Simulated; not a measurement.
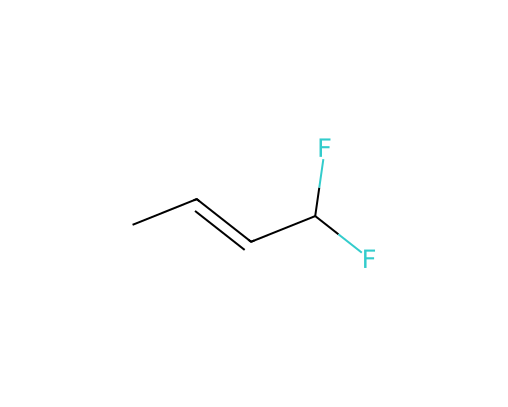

The drawing above gives the connectivity. Computed geometry: PBE0-D4/def2-TZVP optimisation.

Describe the 3D structure.

Formula C4H6F2. As SMILES it reads `C/C=C/C(F)F`. It has no ring. Among its groups: alkene, C–F bond. This geometry has C1 symmetry. Coordination: 2 C tetrahedral; 2 C trigonal planar.

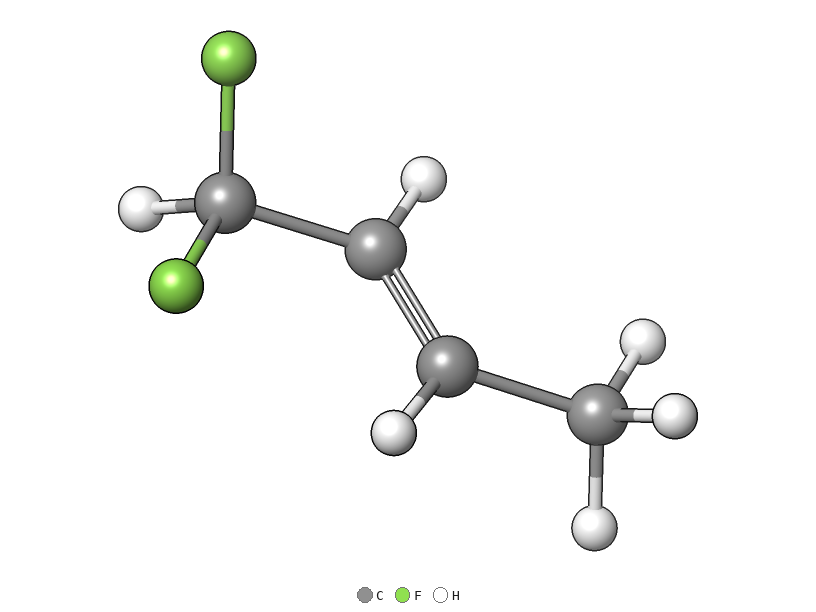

A run of the PBE0-D4/def2-TZVP relaxation behind this (12 atoms in its input) needed 30 s on 4 threads of Arm Neoverse V1. The host was shared with other jobs. The program was a development build.
